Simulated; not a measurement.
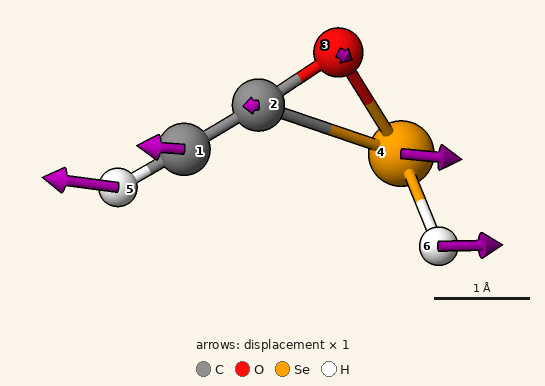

A relaxation of C2H2OSe. The starting structure is drawn; purple arrows show the displacements, at their true length. The two geometries are superimposed by the best rigid fit.

Style: ball-and-stick. Shown from a free direction.



Method: RKS PBE-D4/def2-SVP.

Input
```yaml
crystal:
  periodic: [false, false, false]
  atoms:
    - {symbol: C, position_ang: [1.151140, 0.079350, 0.106082]}
    - {symbol: C, position_ang: [0.346469, -0.326565, 0.338029]}
    - {symbol: O, position_ang: [-0.510811, -0.778353, 0.654452]}
    - {symbol: Se, position_ang: [-1.332013, -0.461695, -0.707669]}
    - {symbol: H, position_ang: [1.866257, 0.427656, -0.094255]}
    - {symbol: H, position_ang: [-1.521042, 1.059608, -0.296639]}
basis:
  gaussian: {orbitals: def2-SVP}
hamiltonian: {xc: pbe, dispersion: d4}
relax: {f_tol: 0.03, max_steps: 250}
```

Command:
```bash
dft run in.yaml --threads 2 --pin off --events-out ev --progress --plain --max-ram 4352MiB
```

Q: What happened in the run?

A: Over 10 geometry steps the energy falls by 1654.4 kJ/mol. Largest force component: 43 eV/Å at the start, 0.024 eV/Å at the end. H5 moves most after the best rigid fit: 0.85 Å. By element the largest moves are H 0.85 Å, Se 0.67 Å, C 0.53 Å, O 0.18 Å. Some distances before and after: C1–Se4 2.669 → 3.838 Å, C2–Se4 1.982 → 2.770 Å, C1–O3 1.949 → 2.517 Å, O3–Se4 1.622 → 1.935 Å. Bonds break: C2–Se4 (1.98 → 2.77 Å). Among the angles between lasting bonds that change: C2–O3–Se4 94.5° → 117.0°.

The run behind this (6 atoms in its input) took 15 s of wall time on 2 threads of Arm Neoverse V1. The host was shared, so the time is rough. The program was a development build.
